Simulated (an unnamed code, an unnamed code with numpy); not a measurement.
# GeF2 (invented, CdI2 type): band edges, effective masses and transport, part 3 of 3

How do electrons and holes move in GeF2 (invented, CdI2 type)? Find the band edges, their curvature and the transport coefficients against doping.

unnamed code; DFT LDA, scalar-relativistic, plane waves, PAW.

So far, gap on the ground-state mesh (eV): step 2 (a first look on a coarse mesh) 1.73; step 3 (rough relaxation) 1.75; step 4 (relaxing the structure) 1.70; step 5 (tight relaxation) 1.70; step 7 (curvature at the band edges) 1.70.

### Step 8. Transport from the interpolated bands (continued)

Rigid bands, constant relaxation time; rows that the mesh does not resolve are left out; y agrees with x. Transport, by row, the first 40 of 48 rows:

```csv
T (K),"doping (cm^-3, + holes)",mu - E_VBM (eV),S x (uV/K),S z (uV/K),sigma/tau x (1/(Ω m s)),sigma/tau z (1/(Ω m s)),kappa_e/tau x (W/(m K s)),kappa_e/tau z (W/(m K s)),S² sigma/tau x (W/(m K² s)),S² sigma/tau z (W/(m K² s)),"R_H, B along z (cm³/C)",Lorenz number (1e-8 V²/K²),conductivity mass (m_e),minority/majority carriers,mean S with tau ~ 1/DOS (uV/K)
300,-1.00e21,2.086,-26.7,-28.1,2.14e19,4.65e19,1.55e14,3.37e14,1.53e10,3.67e10,-0.00617,2.41,0.946,1.20e-36,-13.7
300,-3.00e20,1.876,-57.3,-58.1,7.12e18,1.50e19,4.91e13,1.04e14,2.34e10,5.06e10,-0.0208,2.3,0.867,1.30e-32,-35.2
300,-1.00e20,1.778,-109.1,-109.5,2.47e18,5.16e18,1.57e13,3.29e13,2.94e10,6.19e10,-0.0624,2.12,0.837,1.70e-30,-76.7
300,-3.00e19,1.719,-190.8,-191.6,7.54e17,1.57e18,4.41e12,9.21e12,2.75e10,5.77e10,-0.208,1.95,0.823,5.80e-29,-151.1
300,-1.00e19,1.682,-278.1,-279,2.53e17,5.26e17,1.43e12,2.98e12,1.96e10,4.10e10,-0.622,1.88,0.819,7.30e-28,-234.7
300,-3.00e18,1.647,-379.2,-380.1,7.61e16,1.58e17,4.23e11,8.81e11,1.09e10,2.28e10,-2.07,1.85,0.817,9.20e-27,-334.2
300,-1.00e18,1.618,-473.1,-474,2.54e16,5.27e16,1.40e11,2.93e11,5.68e9,1.18e10,-6.22,1.85,0.817,8.60e-26,-427.5
300,-1.00e17,1.558,-671.1,-672.1,2.54e15,5.27e15,1.40e10,2.92e10,1.14e9,2.38e9,-62.1,1.84,0.817,8.70e-24,-625.4
300,1.00e17,0.1855,836.1,819.1,2.34e15,4.74e14,1.35e10,2.18e9,1.64e9,3.18e8,61.5,1.88,1.64,8.70e-24,774.4
300,1.00e18,0.1259,637.8,620.8,2.34e16,4.74e15,1.35e11,2.18e10,9.52e9,1.83e9,6.15,1.88,1.64,8.70e-26,576
300,3.00e18,0.0974,543.3,526.2,7.02e16,1.42e16,4.05e11,6.53e10,2.07e10,3.93e9,2.05,1.89,1.64,9.60e-27,481.6
300,1.00e19,0.0658,440,422.9,2.34e17,4.72e16,1.35e12,2.18e11,4.52e10,8.45e9,0.615,1.89,1.64,8.50e-28,378.5
300,3.00e19,0.0361,346.9,329.4,6.99e17,1.41e17,4.07e12,6.52e11,8.41e10,1.53e10,0.205,1.9,1.65,9.00e-29,285.9
300,1.00e20,6.00e-4,248.2,229.7,2.31e18,4.56e17,1.37e13,2.16e12,1.42e11,2.41e10,0.0613,1.94,1.67,6.80e-30,188.6
300,3.00e20,-0.0395,166.7,145.4,6.73e18,1.27e18,4.19e13,6.26e12,1.87e11,2.69e10,0.0203,2.04,1.72,4.80e-31,109.4
300,1.00e21,-0.1038,98.5,66.7,2.06e19,3.31e18,1.40e14,1.71e13,2.00e11,1.47e10,0.00591,2.22,1.89,1.20e-32,41.9
600,-1.00e21,2.08,-52.9,-55.8,2.12e19,4.62e19,2.93e14,6.47e14,5.94e10,1.44e11,-0.00616,2.32,0.954,1.50e-18,-28.4
600,-3.00e20,1.864,-107,-108.7,6.99e18,1.48e19,8.83e13,1.90e14,8.01e10,1.75e11,-0.0208,2.12,0.881,3.30e-16,-72.1
600,-1.00e20,1.753,-179.9,-181.2,2.41e18,5.06e18,2.82e13,6.01e13,7.80e10,1.66e11,-0.0624,1.96,0.856,8.30e-15,-137.7
600,-3.00e19,1.67,-274.6,-275.8,7.32e17,1.54e18,8.21e12,1.74e13,5.52e10,1.17e11,-0.208,1.88,0.846,1.40e-13,-228.7
600,-1.00e19,1.607,-366.5,-367.7,2.45e17,5.13e17,2.71e12,5.75e12,3.29e10,6.94e10,-0.624,1.85,0.843,1.40e-12,-319.3
600,-3.00e18,1.543,-469.2,-470.5,7.36e16,1.54e17,8.09e11,1.72e12,1.62e10,3.41e10,-2.08,1.84,0.842,1.60e-11,-421.5
600,-1.00e18,1.486,-563.6,-564.9,2.45e16,5.14e16,2.69e11,5.71e11,7.80e9,1.64e10,-6.23,1.84,0.841,1.50e-10,-515.8
600,-1.00e17,1.366,-761.9,-763.2,2.46e15,5.14e15,2.69e10,5.71e10,1.43e9,2.99e9,-62.3,1.84,0.841,1.50e-8,-714
600,1.00e17,0.4342,946.9,897.9,2.03e15,3.19e14,2.41e10,2.10e9,1.82e9,2.57e8,59.3,1.92,1.93,1.50e-8,866.8
600,1.00e18,0.3152,748.5,699.5,2.03e16,3.19e15,2.41e11,2.10e10,1.14e10,1.56e9,5.93,1.92,1.93,1.50e-10,668.5
600,3.00e18,0.2583,653.9,604.8,6.08e16,9.57e15,7.22e11,6.30e10,2.60e10,3.50e9,1.98,1.92,1.93,1.60e-11,573.8
600,1.00e19,0.1958,550.4,501.2,2.02e17,3.18e16,2.41e12,2.10e11,6.13e10,7.99e9,0.593,1.92,1.94,1.50e-12,470.3
600,3.00e19,0.1383,456.3,406.8,6.06e17,9.49e16,7.22e12,6.27e11,1.26e11,1.57e10,0.197,1.92,1.94,1.60e-13,376.2
600,1.00e20,0.0737,354.6,304.1,2.01e18,3.09e17,2.40e13,2.06e12,2.52e11,2.86e10,0.059,1.93,1.96,1.40e-14,274.6
600,3.00e20,0.0105,265.6,212.3,5.90e18,8.71e17,7.15e13,5.99e12,4.16e11,3.93e10,0.0195,1.96,2,1.40e-15,185.5
600,1.00e21,-0.0714,178.8,116.9,1.85e19,2.35e18,2.30e14,1.80e13,5.92e11,3.21e10,0.00562,2.02,2.15,8.40e-17,99
900,-1.00e21,2.068,-77.7,-82.2,2.08e19,4.58e19,4.10e14,9.27e14,1.26e11,3.09e11,-0.00615,2.22,0.966,2.50e-12,-44.3
900,-3.00e20,1.842,-146.4,-149.4,6.82e18,1.46e19,1.22e14,2.68e14,1.46e11,3.25e11,-0.0207,2.02,0.9,1.60e-10,-104.4
900,-1.00e20,1.712,-227.7,-230.2,2.34e18,4.95e18,3.96e13,8.63e13,1.21e11,2.63e11,-0.0624,1.91,0.878,2.50e-9,-181
900,-3.00e19,1.603,-326.3,-328.6,7.09e17,1.50e18,1.17e13,2.55e13,7.55e10,1.62e11,-0.208,1.86,0.87,3.50e-8,-277.4
900,-1.00e19,1.512,-419.4,-421.7,2.37e17,5.01e17,3.88e12,8.43e12,4.17e10,8.90e10,-0.624,1.85,0.867,3.30e-7,-369.9
900,-3.00e18,1.417,-522.6,-524.9,7.12e16,1.50e17,1.16e12,2.53e12,1.95e10,4.14e10,-2.08,1.84,0.866,3.80e-6,-472.8
900,-1.00e18,1.332,-617.1,-619.4,2.38e16,5.01e16,3.90e11,8.42e11,9.04e9,1.92e10,-6.24,1.85,0.866,3.40e-5,-567.3
900,-1.00e17,1.153,-809.4,-817.2,2.39e15,5.03e15,6.79e10,8.77e10,1.57e9,3.36e9,-61.8,2.53,0.865,0.0034,-765
```

Mean of the diagonal. Table of Seebeck coefficient by p-type doping:

```csv
p-type doping (cm^-3),300 K (μV/K),600 K (μV/K),900 K (μV/K)
1.0e17,830,931,929
1.0e18,632,732,794
3.0e18,538,638,700
1.0e19,434,534,596
3.0e19,341,440,502
1.0e20,242,338,399
3.0e20,160,248,306
1.0e21,87.9,158,210
```

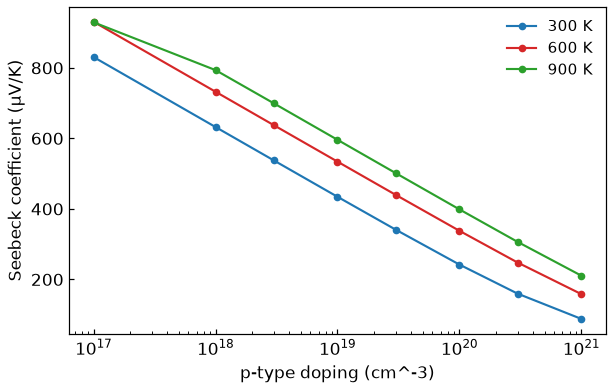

Seebeck coefficient, plotted against p-type doping.

The density of states has structure finer than the step of the table below, so its rows give means over 0.25 eV, whole bins alone (the curve runs from -1.5 to 3.18 eV). Peaks (eV: height): -0.380: 3.48.

The density of states by energy, zero at the valence-band maximum; means over each step:

```csv
energy (eV),density of states (states/eV/cell)
-1.25,0.740
-1.00,0.843
-0.75,1.10
-0.50,2.01
-0.25,1.88
0.00,0.198
0.25,0
0.50,0
0.75,0
1.00,0
1.25,0
1.50,0
1.75,0.0475
2.00,0.145
2.25,0.229
2.50,0.333
2.75,0.491
3.00,0.805
```

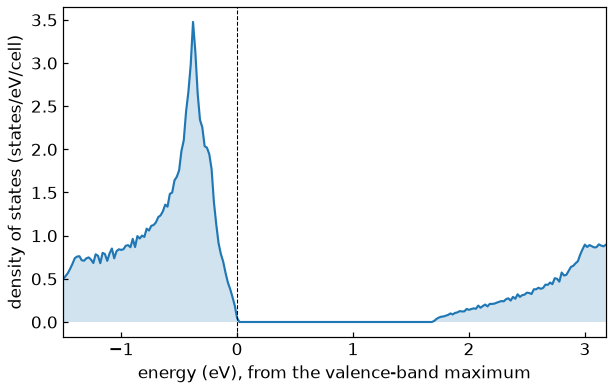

Density of states against energy.

Settings: bands on 18×18×12 points, 2244 star functions (5 a point), sums on 90×90×72; no shift of the gap.

The thermal density-of-states mass of electrons, 0.86 mₑ, agrees with 0.87 mₑ from the curvature and the valley count.

### Step 9. Outcome

| Quantity | Value |
| --- | --- |
| gap | 1.695 eV, indirect |
| valence-band maximum | k = (0.33, 0.33, -0.5) |
| conduction-band minimum | k = (0, 0, -0.5) |
| electron masses (mₑ) | 0.528, 1.11, 1.11 |
| hole masses (mₑ) | 1.08, 1.08, 4.55 |
| hole valleys | 2 |
| Seebeck coefficient at 300 K, n-type 1e19 cm⁻³ (x, y, z) | -278, -278, -279 µV/K |
| Seebeck coefficient at 300 K, p-type 1e19 cm⁻³ (x, y, z) | 440, 440, 423 µV/K |

GeF2 (invented, CdI2 type) has an indirect gap of 1.70 eV at this level, from k = (0.33, 0.33, -0.5) to k = (0, 0, -0.5), with conductivity masses of 0.81 mₑ (from the curvature) for electrons and 1.4 mₑ for holes. The conduction valley is anisotropic: its heaviest mass is 2.1 times its lightest. At 1e20 cm⁻³ and 300 K the power factor over τ is larger for holes, by a factor of 2.6; equal relaxation times are assumed, which favours heavy bands. Between 1e17 and 1e18 cm⁻³ the Seebeck coefficient of holes falls by 198 µV/K, the (k/e) ln 10 = 198 µV/K a decade of a non-degenerate gas. Semilocal functionals usually give gaps that are too small, and light masses that are too light along with them. Spin–orbit coupling is left out, which can shift and split bands of the heavier elements. The structure was built on a prototype and is not known to exist; its stability against other structures was not tested. A zone-centre mode is imaginary: this structure is unstable and would distort. Heavy hole masses rest on level differences of a few meV, which the changing plane-wave count disturbs at this cutoff; they can be off by a quarter.

Wall times in the study that this comes from, which may hold more runs than are used here (unnamed code, LDA, GeF2, 3 atoms, cutoff 420 eV), all on 1 × NVIDIA GB200 (shared by up to 2 runs) with 16 threads of Arm Neoverse V2, shared host:

| run | k-mesh | dense mesh | runs | wall time |
| --- | --- | --- | --- | --- |
| SCF | 9×9×4 | – | 1 | 1.3 s |
| cell relaxation | 9×9×4 | – | 1 | 7 s |
| cell relaxation | 9×9×8 | – | 2 | 3.9 to 4.9 s each |
| SCF, dense-mesh levels and bands, from a saved state | 9×9×8 | 18×18×12 | 1 | 2.1 s |
| SCF and states at listed k-points, from a saved state | 9×9×8 | – | 1 | 1.7 s |

Each time is that of one step. Some steps read the files of earlier runs, which need not all be listed here.

[Launcher and loader lines and one remark on files are left out of these logs.]

[Logs are printed without paths, hosts, clocks, repeated set-up lines and the standing remarks that a program may print on its own settings, such as how far it seeks lower states.]

[Hosts, paths, dates, database ids (printed as entryN), source tags and the programs' standing remarks are cut or masked in the printed files.]
